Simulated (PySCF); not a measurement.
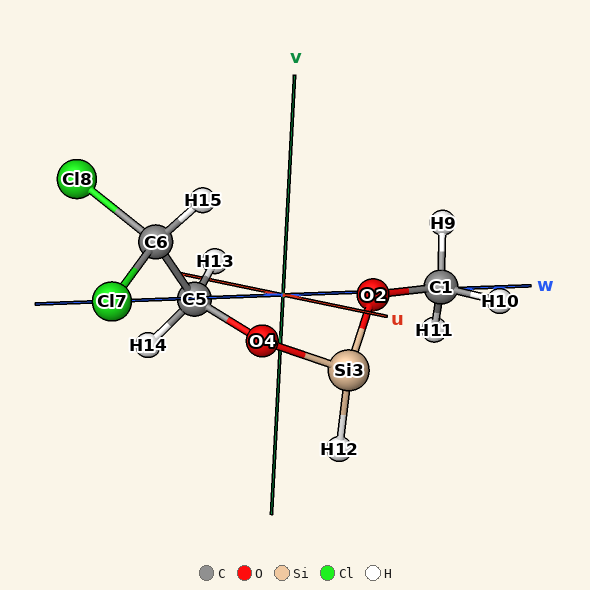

The lines u, v and w are the principal axes of the g tensor. Charge 0, doublet. The computed structure is the end point of a GFN2-xTB optimisation. No frequency run is at hand to confirm it as a minimum. Properties computed with UKS B3LYP, pcH-1 on C Cl H O Si, non-relativistic, mean-field spin-orbit, GIAO (PySCF 2.14.0).

**Along which axis does g lie farthest from the free-electron value?**

Along v: the shift is −1401 ppm.

Give the principal values and shifts.

| axis | g | shift (ppm) |
| --- | --- | --- |
| u | 2.00220 | −121 |
| v | 2.00092 | −1401 |
| w | 2.00264 | 322 |

The geometry is semi-empirical. Around Si such bond lengths and angles can be off by a tenth of an ångström or more and by several degrees, and values that hang on the shape move with them.

The PySCF run behind this (15 atoms in its input) took 3.1 min of wall time on one thread of Arm Neoverse V1, with a peak memory of 1 GiB. The host was shared with other jobs.
